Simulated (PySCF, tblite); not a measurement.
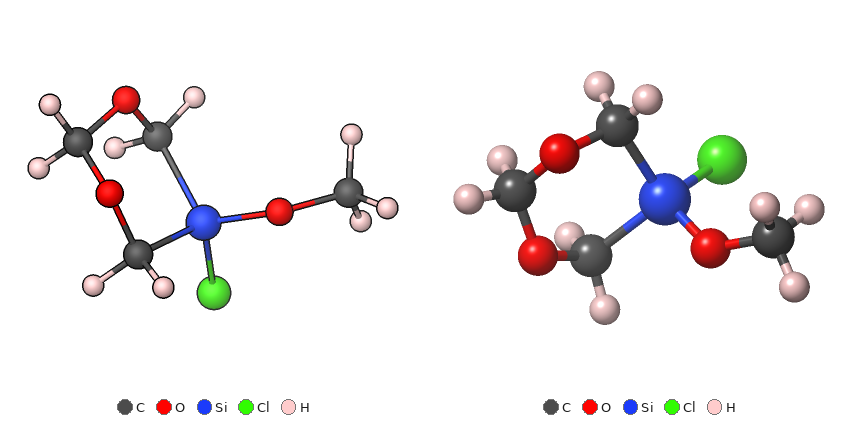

The same structure drawn twice, from different directions.

The geometry was computed by an optimisation with GFN2-xTB. A GFN2-xTB frequency run at this geometry shows a minimum.

**Count the atoms of each element.**

C4H9ClO3Si, 18 atoms: 4 carbon, 9 hydrogen, 1 chlorine, 3 oxygen and 1 silicon.

**Name functional groups in it.**

Among them: ether, Si–O bond.

The parts below concern this one geometry. Atoms keep their numbers from picture to picture.

### Geometry

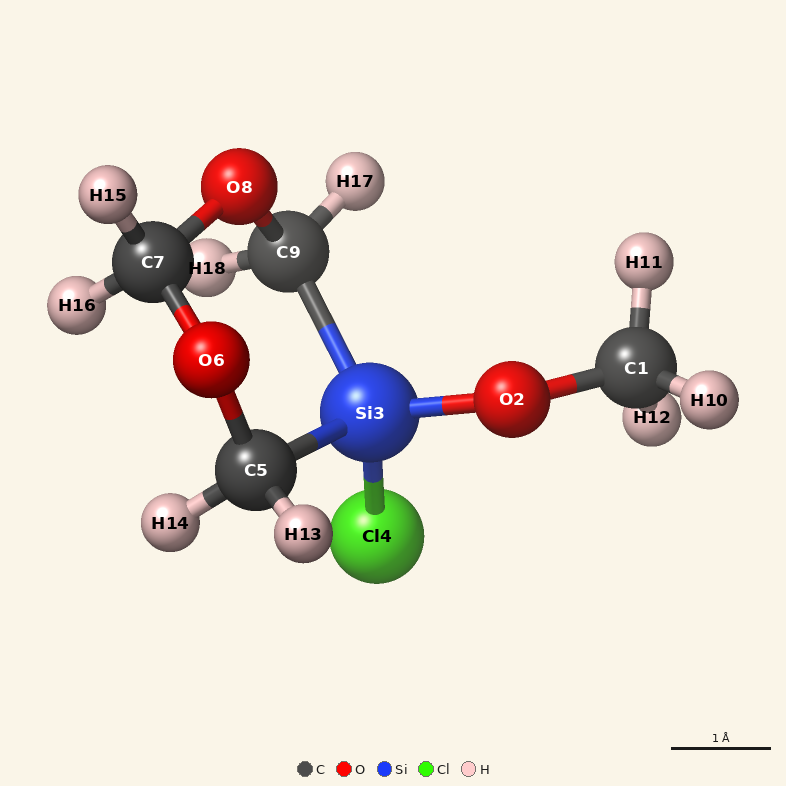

Atoms carry their numbers in the input. A GFN2-xTB frequency run at this geometry shows a minimum.

Give the bond lengths. Leave out bonds to hydrogen.

| bond | length (Å) | order |
| --- | --- | --- |
| C1–O2 | 1.408 | single |
| O2–Si3 | 1.612 | single |
| Si3–Cl4 | 2.032 | single |
| Si3–C5 | 1.904 | single |
| Si3–C9 | 1.916 | single |
| C5–O6 | 1.424 | single |
| O6–C7 | 1.390 | single |
| C7–O8 | 1.391 | single |
| O8–C9 | 1.428 | single |

### Charges

The questions are on ESP-fitted charges. A GFN2-xTB frequency run at this geometry shows a minimum. Level of theory: PBE0/pcSseg-1, gas phase (PySCF 2.14.0).

Give the ESP-fitted charges atom by atom.

```json
{"atom": "C1", "value (e)": "−0.27"}
{"atom": "O2", "value (e)": "−0.24"}
{"atom": "Si3", "value (e)": "0.54"}
{"atom": "Cl4", "value (e)": "−0.21"}
{"atom": "C5", "value (e)": "−0.33"}
{"atom": "O6", "value (e)": "−0.27"}
{"atom": "C7", "value (e)": "0.13"}
{"atom": "O8", "value (e)": "−0.31"}
{"atom": "C9", "value (e)": "−0.16"}
{"atom": "H10", "value (e)": "0.14"}
{"atom": "H11", "value (e)": "0.15"}
{"atom": "H12", "value (e)": "0.12"}
{"atom": "H13", "value (e)": "0.17"}
{"atom": "H14", "value (e)": "0.14"}
{"atom": "H15", "value (e)": "0.11"}
{"atom": "H16", "value (e)": "0.08"}
{"atom": "H17", "value (e)": "0.14"}
{"atom": "H18", "value (e)": "0.09"}
```

### NMR shielding

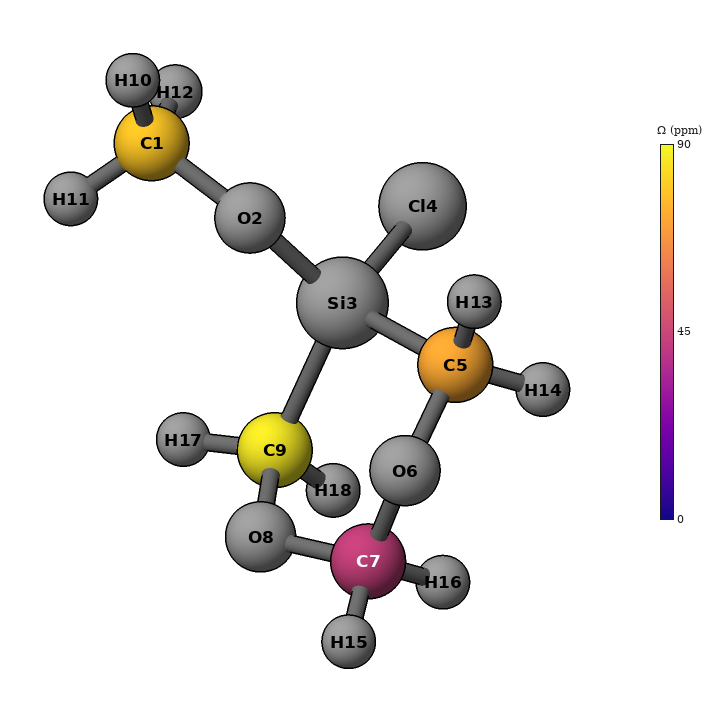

The C atoms are coloured by the span of their shielding tensor. A GFN2-xTB frequency run at this geometry shows a minimum. Method: GIAO PBE0/pcSseg-1 NMR shielding, non-relativistic, gas phase (PySCF 2.14.0). Principal shieldings σ11 ≤ σ22 ≤ σ33, span Ω = σ33 − σ11, skew κ = 3(σiso − σ22)/Ω.

Give the shielding tensors of the C atoms.

```
atom    σ11    σ22    σ33   σiso     Ω      κ
  C1  106.3  111.0  185.5  134.3  79.2   0.88
  C5   92.3   98.4  164.9  118.5  72.6   0.83
  C7   62.9   92.2  106.4   87.1  43.5  −0.35
  C9   87.7   94.9  174.4  119.0  86.8   0.83
```

Shieldings and span in ppm.

### Ring current

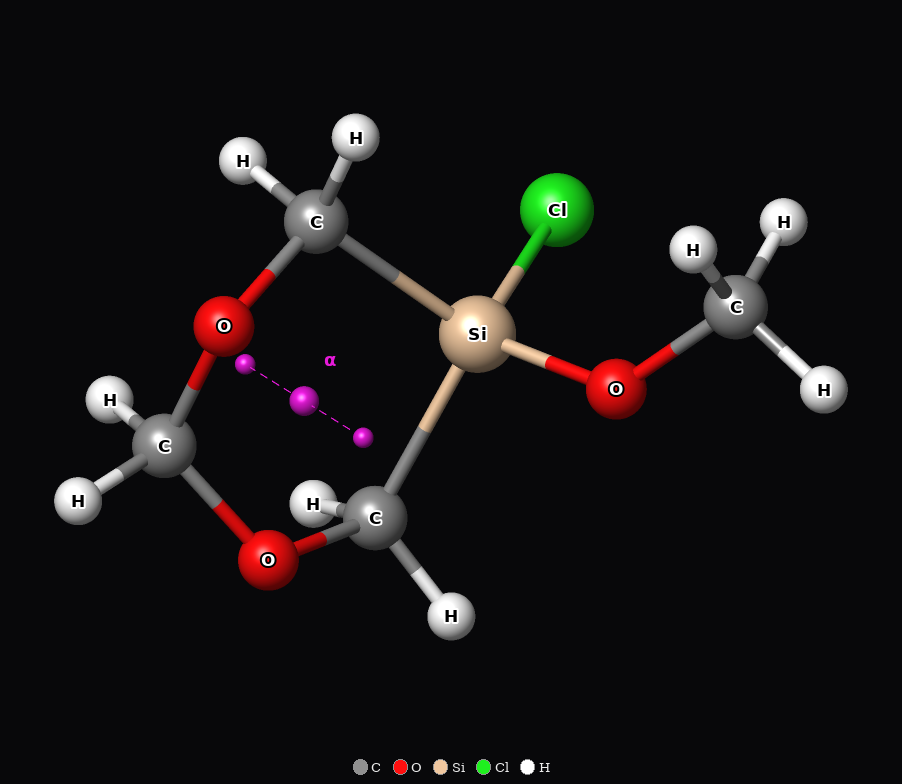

The small points mark where nucleus-independent chemical shifts (NICS) were computed: at the centre of each lettered ring and 1 Å above and below it. A GFN2-xTB frequency run at this geometry shows a minimum. Level of theory: GIAO PBE0/pcSseg-1 NMR shielding, non-relativistic, gas phase (PySCF 2.14.0).

Give NICS(0), NICS(1) and the out-of-plane component NICS(1)zz for each ring (means of the two sides).

| ring | members | NICS(0) | NICS(1) | NICS(1)zz |
| --- | --- | --- | --- | --- |
| α | C3O2Si | −0.7 | −1.1 | 4.0 |

Values in ppm.

**What do the values say about the ring currents?**

Ring α: weak, as in a non-aromatic ring. NICS is one index among several.

The geometry is semi-empirical. Around Si such bond lengths and angles can be off by a tenth of an ångström or more and by several degrees, and values that hang on the shape move with them.

Wall-clock, with 18 atoms in the input: PBE0/pcSseg-1 NMR shielding in PySCF, 38 s, on one thread of Intel Xeon 6975P-C. The hosts were shared with other jobs, which can slow a run.
